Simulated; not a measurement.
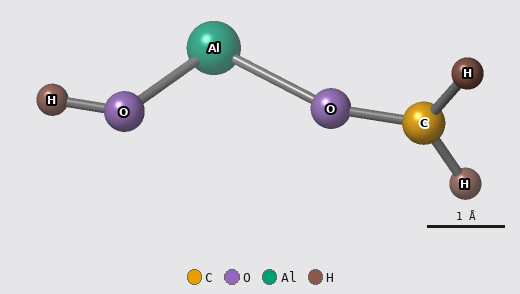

**Figure 1.** The structure as given in the input (ball-and-stick view, seen at a tilt). Sticks mark near contacts. Bond lengths as drawn: Al–O 1.74 to 1.93 Å, C–H 1.11 Å, C–O 1.24 Å and H–O 0.96 Å.

**CH3AlO2: single-point calculation**

System: CH3AlO2.
Method: RPA (PBE)/def2-SVP, RKS.

The geometry was optimised with r2SCAN/def2-SVP.

### Input
```yaml
crystal:
  periodic: [false, false, false]
  atoms:
    - {symbol: C, position_ang: [0.157974, 1.184455, -0.730181]}
    - {symbol: O, position_ang: [-0.086757, 0.080607, -0.221245]}
    - {symbol: Al, position_ang: [-0.813331, -1.708174, -0.188809]}
    - {symbol: O, position_ang: [-0.278636, -2.043328, 1.428008]}
    - {symbol: H, position_ang: [1.077283, 1.341149, -1.325227]}
    - {symbol: H, position_ang: [-0.562118, 2.019603, -0.642017]}
    - {symbol: H, position_ang: [-0.472515, -2.902713, 1.816270]}
basis:
  gaussian:
    orbitals: def2-SVP
total_charge: 0
hamiltonian:
  xc: {name: PBE}
correlation:
  method: rpa
  frozen_orbitals: {Al: 5, C: 1, H: 0, O: 1}
```

Launched with:
```bash
dft run run.yaml --threads 1 --pin off --max-ram 3480MiB --events-out events.jsonl --progress --plain --runs-dir runs
```

### Log
```
Functional definition: PBE
  name "PBE"
  parameter kappa = 0.804
  parameter beta = 0.06672455060314922
  exchange = pbe_x(kappa = kappa, mu = beta*pi^2/3)
  correlation = pbe_c(beta = beta)
719 factors; integrals over basis functions are off by at most 1.1e-3 eV
mean field evaluation 1: about -11734.5220 eV, gradient 9.6e1 eV
mean field evaluation 2: about -11734.5135 eV, gradient 9.6e1 eV
mean field evaluation 4: about -11746.0746 eV, gradient 8.3e1 eV
mean field evaluation 8: about -11761.3664 eV, gradient 5.4e0 eV
mean field evaluation 16: about -11761.5043 eV, gradient 4.7e-3 eV
mean field evaluation 32: about -11719.8022 eV, gradient 7.8e1 eV
mean field -11761.50432180 eV, -432.2273115921 hartree, gradient 2.9e-6 eV, S^2 0.000000; 1 other end points of the search recorded, 0 dependent functions left out
8 core orbitals not correlated: weight in the atoms' cores, before any rotation towards them, 1.000 or more for the frozen orbitals, at most 0.000 for the correlated occupied ones
reference -11727.43477326 eV, -430.9752787764 hartree; 11, 11 occupied and 56, 56 virtual orbitals, 719 factors
Total energy: -11751.89499230 eV, -431.8741752463 hartree
```

### Summary

```json
{"quantity": "outcome", "value": "converged"}
{"quantity": "total energy", "value": "−431.874175 hartree"}
{"quantity": "SCF energy", "value": "−432.227313 hartree"}
{"quantity": "correlation energy", "value": "−0.898896 hartree"}
{"quantity": "basis functions", "value": "75"}
{"quantity": "SCF solution under orbital rotations", "value": "stable"}
{"quantity": "hardware", "value": "1 thread of Arm Neoverse V1, 24 GiB of memory available, shared host"}
{"quantity": "wall time", "value": "3.3 s"}
{"quantity": "peak memory", "value": "0.14 GiB"}
```
